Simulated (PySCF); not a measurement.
# C₆H₅O, charge −1, SMILES `[O-]c1ccccc1`: electronic structure

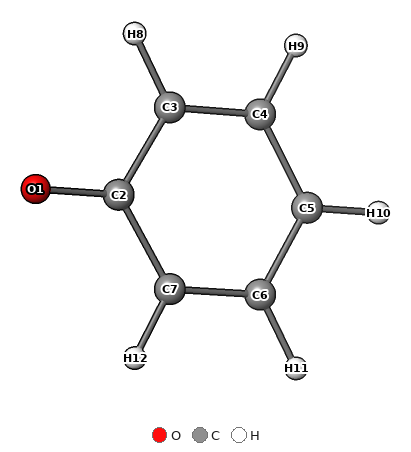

The molecule, with its atoms numbered as below. No frequency check shows the geometry to be a minimum.

Geometry (Å), atoms numbered from 1:

```
O1       2.3239    0.0000    0.0000
C2       1.0627   -0.0000    0.0000
C3       0.2844   -1.2024    0.0000
C4      -1.0879   -1.1925    0.0000
C5      -1.8018   -0.0000    0.0000
C6      -1.0880    1.1924    0.0000
C7       0.2843    1.2024    0.0000
H8       0.8194   -2.1472    0.0000
H9      -1.6322   -2.1365    0.0000
H10     -2.8871    0.0000    0.0000
H11     -1.6323    2.1364    0.0000
H12      0.8194    2.1472    0.0000
```

Part 1: Bonding charge

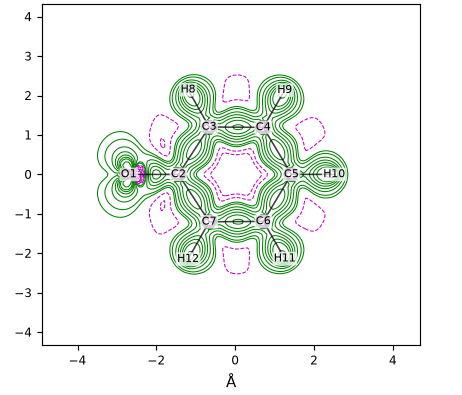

Deformation density (molecule less spherical, spin-averaged free atoms) in the molecular plane; contours at ±0.05 to ±0.8 e/Å³; solid green lines: gain, dashed magenta lines: loss.

Method: r2SCAN/def2-SVPD; geometry: GFN2-xTB; program: PySCF. The highest occupied Kohn–Sham orbital has positive energy, a self-interaction fault of such functionals for anions.

Describe the bonding that the map shows.

Answer. C3–H8 and C7–H12: +0.64 e/Å³ at the bond critical point (bond length 1.09 Å). C4–H9 and C6–H11: +0.63 e/Å³ at the bond critical point (bond length 1.09 Å). C3–C4 and C6–C7: +0.62 e/Å³ at the bond critical point (bond length 1.37 Å). C5–H10: +0.62 e/Å³ at the bond critical point (bond length 1.08 Å). C5–C6 and C4–C5: +0.59 e/Å³ at the bond critical point (bond length 1.39 Å). C2–C3 and C2–C7: +0.58 e/Å³ at the bond critical point (bond length 1.43 Å). O1–C2: +0.48 e/Å³ at the bond critical point (bond length 1.26 Å). In all, 3.1 electrons gather in the regions of gain relative to the promolecule of neutral atoms (this includes the anion's extra charge).

Part 2: Bond critical points

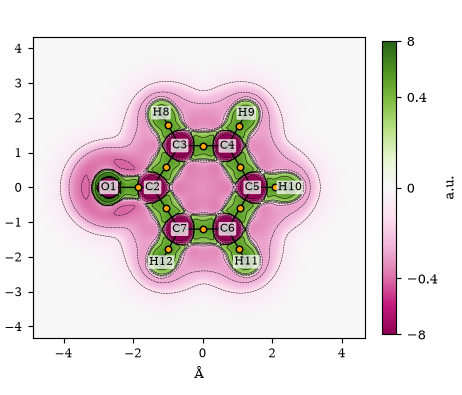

Negative Laplacian of the density (−∇²ρ) in the molecular plane (green positive, pink negative, colour scale in a.u., logarithmic beyond ±0.04), with bond paths and bond critical points (dots).

Sort the bonds in the plane by the sign of ∇²ρ at their critical points.

Answer. Concentrated (∇²ρ < 0): O1–C2 (−0.17 a.u.); C3–C4 and C6–C7 (−0.80 a.u.); C5–C6 and C4–C5 (−0.76 a.u.); C2–C3 and C2–C7 (−0.71 a.u.); C3–H8 and C7–H12 (−0.97 a.u.); C4–H9 and C6–H11 (−0.96 a.u.); C5–H10 (−0.94 a.u.). At none is it depleted.

Where along O1–C2 does the critical point lie?

Answer. 0.84 Å from O1 and 0.42 Å from C2.

Part 3: Electrostatic potential

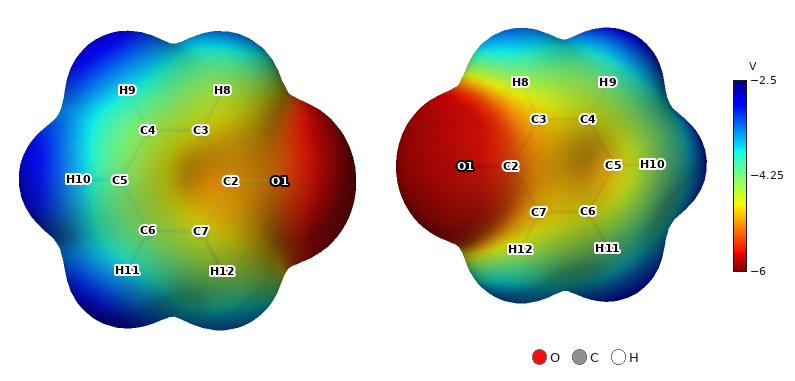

Electrostatic potential on the surface of electron density 0.001 a.u. (back view left, front view right).

Where are the extremes of the potential on the surface?

Answer. Highest: −2.82 V, 1.4 Å from H10. Further maxima include −3.35 V, 1.4 Å from H8, and at like points elsewhere. Lowest: −5.89 V, 1.8 Å from O1. Further minima include −5.08 V, near C4 (2.22 Å), C3 (2.28 Å) and C5 (2.29 Å), and at like points elsewhere. The surface is sampled at points, so like sites can differ by a few per cent and only the strongest of them is named.

What volume does the surface enclose?

Answer. About 134 Å³.

Part 4: In an electric field

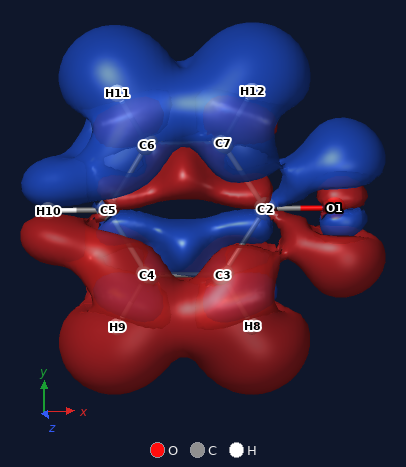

Change of the electron density in a uniform field of 0.10 V/Å, surfaces at ±0.0004 e/Å³ (blue: gain, red: loss).

Computed with PySCF, B3LYP/def2-SVPD, geometry: GFN2-xTB. For an anion such functionals hold the outermost electrons too loosely, so the response is rough.

The field was applied in both directions; the picture shows the one opposite to the script's first.

Along which Cartesian direction does the field point?

Answer. Along −y: electrons gather on the +y side, against the field.

How large is the response?

Answer. The induced dipole is 0.47 D (along the field); α along this axis, from the fields in both directions, is 93 bohr³ (13.8 Å³).

Time and hardware: of two timed runs behind this (inputs of 12 atoms), the shorter needed 66 s of wall time and the longer 73 s, on one thread of Arm Neoverse V2. The hosts were shared with other jobs, which can slow a run.
